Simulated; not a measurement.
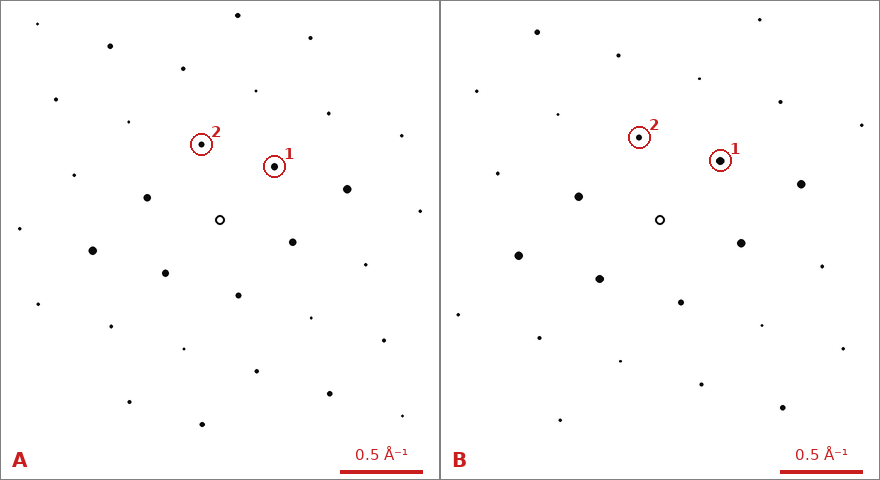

Kinematic electron diffraction patterns (120 kV, B = 0.5 Å², same scale) along [001] of the run's own cell, for the start and the end of one relaxation of Be3H2 with the program, DFT PBE, scalar-relativistic, plane waves, PAW. k mesh 18×18×18. The start is a generated model structure, and the relaxation ends in the nearest stationary point of its symmetry, not necessarily the ground state. Spot 1 is -1 0 0 and spot 2 is -1 -1 0 in both.

Start structure:

```yaml
crystal:
  lattice:
    - [1.24449, 0.71851, 5.88227]
    - [-1.24449, 0.71851, 5.88227]
    - [0.00000, -1.43701, 5.88227]
  atoms:
    - { symbol: Be, position: [0.00000, 0.00000, 0.00000] }
    - { symbol: Be, position: [0.21247, 0.21247, 0.21247] }
    - { symbol: Be, position: [0.78753, 0.78753, 0.78753] }
    - { symbol: H, position: [0.38514, 0.38514, 0.38514] }
    - { symbol: H, position: [0.61486, 0.61486, 0.61486] }
```

Which pattern belongs to the start structure, and which to the relaxed one?

Answer. A is the start: its cell gives d(1) = 2.140 Å, d(2) = 2.094 Å and an angle of 59.3°. B is the relaxed structure, with d(1) = 1.931 Å (-9.8 %), d(2) = 1.920 Å (-8.3 %) and 59.8°.

Name reflections whose intensity changes strongly on relaxation.

Answer. 2 2 0 goes from 8.3 to 2.5 % of the strongest spot.

What did the relaxation do to the structure and the energy?

Answer. The volume changed by +42.4 % to 8.99 Å³ an atom; with the mean shift removed, the atoms moved by up to 0.72 Å relative to the cell; the space group stayed R-3m (No. 166); the free energy fell by 290 meV an atom. Relaxed cell: a = 10.482 Å, b = 10.482 Å, c = 10.482 Å, α = 12.23°, β = 12.23°, γ = 12.23°.

The PBE cell relaxation behind this (5 atoms in its input) took 2.9 min (wall time) on one thread of Intel Xeon 6975P-C (Granite Rapids), with a peak memory of 0.6 GiB. Command: `dft run input.yaml --threads 1 --pin off --max-ram 2560MiB --backend cpu --events-out ev --progress --plain --runs-dir out`. The host was shared, and the program was a development build.
